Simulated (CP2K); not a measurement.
# C2H4OSiTe (SMILES O[SiH]1C=C1[TeH]): PM6

Aim: the vertical singlet–triplet gap of C2H4OSiTe at PM6, from 2 runs. 

Program for the calculation: CP2K 2026.2.

1 further run of the same task is left out (set aside as unsound or not needed).

**1. The molecule**

C2H4OSiTe: 9 atoms, total charge 0, spin state singlet. As SMILES, `O[SiH]1C=C1[TeH]`. The shape comes from GFN2-xTB, which is rough for such elements, and wasn't checked as a minimum. This is one conformer, not always the lowest.

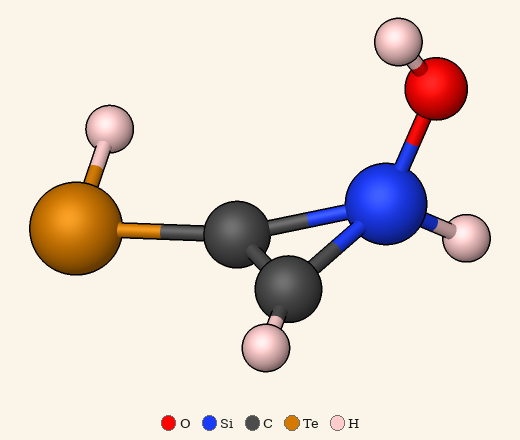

The structure, seen from a chosen angle (oxygen red, silicon blue, carbon dark grey, tellurium orange, hydrogen pink).

**2. Energy and forces at PM6**

The input, molecule.xyz:

```xyz
9

O      0.380700     1.042330     1.947160
Si     0.737250     0.732240     0.392050
C      0.956640    -0.957010    -0.337990
C     -0.242770    -0.448450    -0.676880
Te    -1.846670    -1.111170    -1.858320
H     -0.107130     0.432900     2.493700
H      1.350130     1.968720    -0.020470
H      1.505760    -1.857230    -0.553530
H     -2.733920     0.197670    -1.385710
```

The input, gas.inp:

```
&global
   project gas
   run_type ENERGY_FORCE
   print_level MEDIUM
&end global

&force_eval
   method QS
   &dft
      charge 0
      multiplicity 1
      &qs
         method PM6
         eps_default 1.0E-10
         &se
            &coulomb
               cutoff [angstrom] 50
               rc_range [angstrom] 0
            &end coulomb
            &exchange
               cutoff [angstrom] 50
               rc_range [angstrom] 0
            &end exchange
         &end se
      &end qs
      ! no periodic images
      &poisson
         periodic NONE
         poisson_solver ANALYTIC
      &end poisson
      ! self-consistent field
      &scf
         scf_guess ATOMIC
         eps_scf 1.0E-07
         max_scf 100
         &diagonalization
            algorithm STANDARD
         &end diagonalization
         &mixing
            method DIRECT_P_MIXING
            alpha 0.4
         &end mixing
      &end scf
      ! extra output
      &print
         &moments
            periodic F
            reference COM
            max_moment 1
         &end moments
         &mo ON
            energies T
            occupation_numbers T
            ndigits 6
            &each
               qs_scf 0
            &end each
            add_last NUMERIC
         &end mo
         &hirshfeld OFF
         &end hirshfeld
      &end print
   &end dft
   ! structure
   &subsys
      &cell
         abc [angstrom] 14.2 13.8 14.4
         periodic NONE
      &end cell
      &topology
         coord_file_name molecule.xyz
         coord_file_format XYZ
         &center_coordinates
         &end center_coordinates
      &end topology
   &end subsys
   &print
      &forces ON
      &end forces
   &end print
&end force_eval
```

Started as:

```
OMP_NUM_THREADS=1 cp2k.psmp -i gas.inp -o gas.out
```

Log:

```text
CP2K| version string:                                       CP2K version 2026.2
[...]
 GLOBAL| Method name                                                        CP2K
[...]
 GLOBAL| Run type                                                   ENERGY_FORCE
[...]
                             - Atoms:                                          9
[...]
                             - Spherical basis functions:                     29
[...]
 Number of electrons:                                                         28
[...]
     1 P_Mix/Diag. 0.40E+00    0.0     0.67787327       -28.4703960897 -2.85E+01
[...]
    25 DIIS/Diag.  0.46E-07    0.0     0.00000007       -35.4995899565 -2.84E-14
  *** SCF run converged in    25 steps ***
  Core-core repulsion energy [eV]:                           1586.20906624417898
  Core Hamiltonian energy [eV]:                             -1528.08061259810802
  Two-electron integral energy [eV]:                        -2048.24284540572989
  Electronic energy [eV]:                                   -2552.20203530097342
  Total energy [eV]:                                         -965.99296905679398
  Atomic reference energy [eV]:                               964.75588949661335
  Heat of formation [kcal/mol]:                               -28.52773462965758
[...]
 SE_DIPOLE| Moment [Debye]          0.52438088      -1.39352537      -2.13925785
 SE_DIPOLE| Derivative [a.u.]       0.00000000       0.00000000       0.00000000
 ENERGY| Total FORCE_EVAL ( QS ) energy [hartree]            -35.499589956504543
 FORCES| Atomic forces [hartree/bohr]
 FORCES|   Atom     x               y               z               |f|
 FORCES|      1 -8.29762047E-03 -1.60789086E-02  5.78897150E-04   1.81029536E-02
 FORCES|      2 -1.23184239E-02 -3.77803806E-02 -4.27763478E-02   5.83859286E-02
 FORCES|      3  2.39513522E-02  1.68873458E-02  1.66226582E-02   3.36921725E-02
 FORCES|      4 -2.00274256E-02  1.14172218E-02 -6.93482121E-03   2.40736884E-02
 FORCES|      5  3.64890660E-02  1.32608868E-03  1.83715303E-02   4.08744856E-02
 FORCES|      6  9.05401177E-04  9.07723215E-03  1.28078332E-02   1.57243914E-02
 FORCES|      7  2.62880248E-04 -2.06651369E-03 -1.35074908E-03   2.48276215E-03
 FORCES|      8 -4.80265099E-03  1.97058696E-03  5.08609009E-04   5.21606678E-03
 FORCES|      9 -1.61625787E-02  1.52473275E-02  2.17239029E-03   2.23255286E-02
 FORCES| Sum    -3.05311332E-16  2.08166817E-16 -2.63677968E-16
 FORCES| Total atomic force                                       4.53954297E-16
[...]
```

Run time: 0.46 s. Hardware: 1 thread of Arm Neoverse N1, shared host; peak memory 0.14 GiB.

**3. The triplet at the same level**

molecule.xyz is that of step 2.

The input, gas.inp:

```
&GLOBAL
 PROJECT_NAME gas
 RUN_TYPE ENERGY_FORCE
 PRINT_LEVEL MEDIUM
&END
&FORCE_EVAL
 METHOD QS
 &DFT
  CHARGE 0
  MULTIPLICITY 3
  UKS T
  &QS
   METHOD PM6
   EPS_DEFAULT 1.0E-10
   &SE
    &COULOMB
     CUTOFF [angstrom] 50
     RC_RANGE [angstrom] 0
    &END
    &EXCHANGE
     CUTOFF [angstrom] 50
     RC_RANGE [angstrom] 0
    &END
   &END
  &END
  ! no periodic images
  &POISSON
   PERIODIC NONE
   POISSON_SOLVER ANALYTIC
  &END
  &SCF
   SCF_GUESS ATOMIC
   EPS_SCF 1.0E-07
   MAX_SCF 50
   &OT ON
    MINIMIZER DIIS
    PRECONDITIONER FULL_ALL
   &END
   &OUTER_SCF
    EPS_SCF 1.0E-07
    MAX_SCF 5
   &END
  &END
  &PRINT
   &MOMENTS
    PERIODIC F
    REFERENCE COM
    MAX_MOMENT 1
   &END
   &MO_CUBES
    NLUMO 1
    NHOMO -1
    WRITE_CUBE F
   &END
   &HIRSHFELD OFF
   &END
  &END
 &END
 ! structure
 &SUBSYS
  &CELL
   ABC [angstrom] 14.2 13.8 14.4
   PERIODIC NONE
  &END
  &TOPOLOGY
   COORD_FILE_NAME molecule.xyz
   COORD_FILE_FORMAT XYZ
   &CENTER_COORDINATES
   &END
  &END
 &END
 ! extra output
 &PRINT
  &FORCES ON
  &END
 &END
&END
```

Started as:

```
OMP_NUM_THREADS=1 cp2k.psmp -i gas.inp > gas.out 2>&1
```

Log:

```text
CP2K| version string:                                       CP2K version 2026.2
[...]
 GLOBAL| Method name                                                        CP2K
[...]
 GLOBAL| Run type                                                   ENERGY_FORCE
[...]
                             - Atoms:                                          9
[...]
                             - Spherical basis functions:                     29
[...]
 Number of electrons:                                                         15
[...]
     1 OT DIIS     0.15E+00    0.0     0.17323369       -29.2122252990 -2.92E+01
[...]
     5 OT DIIS     0.15E+00    0.0     0.00000009       -35.4034883404 -2.95E-11
  *** SCF run converged in     5 steps ***
  Core-core repulsion energy [eV]:                           1586.20906624417898
  Core Hamiltonian energy [eV]:                             -1519.64732591228699
  Two-electron integral energy [eV]:                        -2059.87930284829599
  Electronic energy [eV]:                                   -2549.58697733643476
  Total energy [eV]:                                         -963.37791109225577
  Atomic reference energy [eV]:                               964.75588949661335
  Heat of formation [kcal/mol]:                                31.77693942269400
[...]
 SE_DIPOLE| Moment [Debye]          2.37258457      -0.03363244      -0.41874163
 SE_DIPOLE| Derivative [a.u.]       0.00000000       0.00000000       0.00000000
 *** WARNING in qs_scf_post_se.F:140 :: Printing of MO cube files not ***
 *** implemented for Semi-Empirical method.                           ***
 ENERGY| Total FORCE_EVAL ( QS ) energy [hartree]            -35.403488340428403
 FORCES| Atomic forces [hartree/bohr]
 FORCES|   Atom     x               y               z               |f|
 FORCES|      1 -8.75208057E-03 -1.55573863E-02  5.53126524E-03   1.86875916E-02
 FORCES|      2 -1.65223177E-02 -4.21664385E-02 -4.99492163E-02   6.74234361E-02
 FORCES|      3  2.53335671E-02  1.54733746E-02  1.37360823E-02   3.27092480E-02
 FORCES|      4 -3.30482468E-03  3.28644599E-02  1.90804887E-02   3.81452440E-02
 FORCES|      5  1.24349219E-02 -1.90336203E-02 -9.37696469E-03   2.45933620E-02
 FORCES|      6  1.41642935E-03  9.78206133E-03  1.13963474E-02   1.50854808E-02
 FORCES|      7  1.74486983E-03 -1.52595366E-03 -1.55428885E-03   2.79086351E-03
 FORCES|      8 -5.52071156E-03  1.98638038E-03  1.35002948E-03   6.02051017E-03
 FORCES|      9 -6.82985377E-03  1.81771227E-02  9.78625668E-03   2.17445513E-02
 FORCES| Sum     4.44089210E-16  7.28583860E-16 -9.99200722E-16
 FORCES| Total atomic force                                       1.31394511E-15
[...]
```

Run time: 3 s. Hardware: 1 thread of Arm Neoverse N1, shared host; peak memory 0.14 GiB.

**4. Summary of results**

At PM6:

| quantity | value |
| --- | --- |
| singlet: total energy | -35.49959 Eh |
| singlet: dipole moment | 2.61 D |
| singlet: HOMO energy | -8.07 eV |
| singlet: heat of formation at this unrelaxed shape | -28.5 kcal/mol |
| singlet: largest force on an atom | 3.002 eV/Å |
| triplet: total energy | -35.40349 Eh |
| triplet: dipole moment | 2.41 D |
| triplet: heat of formation at this unrelaxed shape | 31.8 kcal/mol |
| triplet: largest force on an atom | 3.467 eV/Å |
| vertical energy of the triplet above the singlet | 2.615 eV |

At this shape the triplet lies 2.62 eV (252 kJ/mol) above the singlet. The largest force (singlet) is 3.00 eV/Å: the shape isn't a stationary point for this species at this level.
